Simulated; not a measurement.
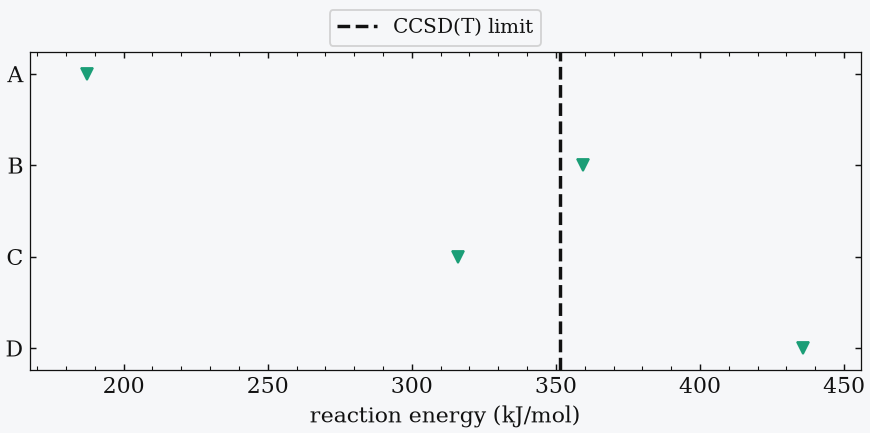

Electronic reaction energy of CH₄BBr (BCBr) → BH₂Br (BBr) + CH₂ ([CH2]) [triplet] (SMILES in brackets) at several levels (functionals in def2-TZVPP unless a basis is named), isolated molecules at PBE0-D4 triple-zeta geometries, minima by their frequencies, no zero-point or thermal terms. The line is frozen-core CCSD(T) at the basis limit (MP2 extrapolated from triple and quadruple zeta, plus CCSD(T) less MP2 in a smaller set). The distance of SCS-MP2/def2-QZVPP and CCSD(T)/def2-SVP to the limit includes basis error. The limit lies 10.8 kJ/mol from CCSD(T)/def2-TZVPP, so the line itself is uncertain by a part of that.

The letters stand for CCSD(T)/def2-SVP, HF/def2-TZVPP, LDA (SPW92) and SCS-MP2/def2-QZVPP. Which is which?

A: HF/def2-TZVPP (187.3 kJ/mol); B: SCS-MP2/def2-QZVPP (359.3 kJ/mol); C: CCSD(T)/def2-SVP (315.9 kJ/mol); D: LDA (SPW92) (435.9 kJ/mol).

Note: no scalar relativity up to krypton; outer-core shells are correlated without core-valence functions, which makes the correlated values less sure; other spin states of the triplet species weren't compared here.
